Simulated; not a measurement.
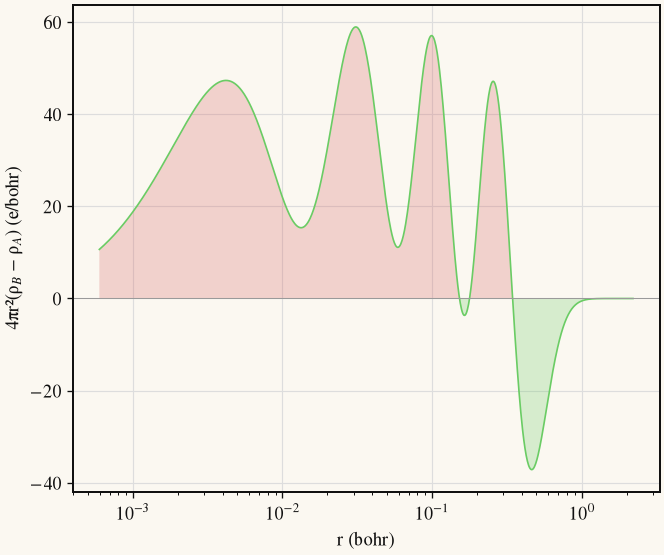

Two nuclei with the same 59 electrons, [Kr] 4d10 4f13 (high spin), were computed: Es⁴⁰⁺; Po²⁵⁺. The calculation used the in-house radial solver at this level: scalar-relativistic Kohn-Sham, PBEsol, spin-polarised, spherical densities, finite nucleus.

The plot shows the radial density of run B less that of run A; on the logarithmic r axis, areas aren't charges.

**Assign A and B and describe the change of the density.**

A is Po²⁵⁺; B is Es⁴⁰⁺. B holds 9.8 electrons more than A where the difference is positive (most at r = 0.031 bohr) and 9.8 electrons fewer where it is negative (most at r = 0.46 bohr), with no net change. The larger nuclear charge draws every shell in.

Run times: of two timed runs behind this, the shorter took 0.21 s of wall time and the longer 0.23 s, on one thread (processor not recorded).
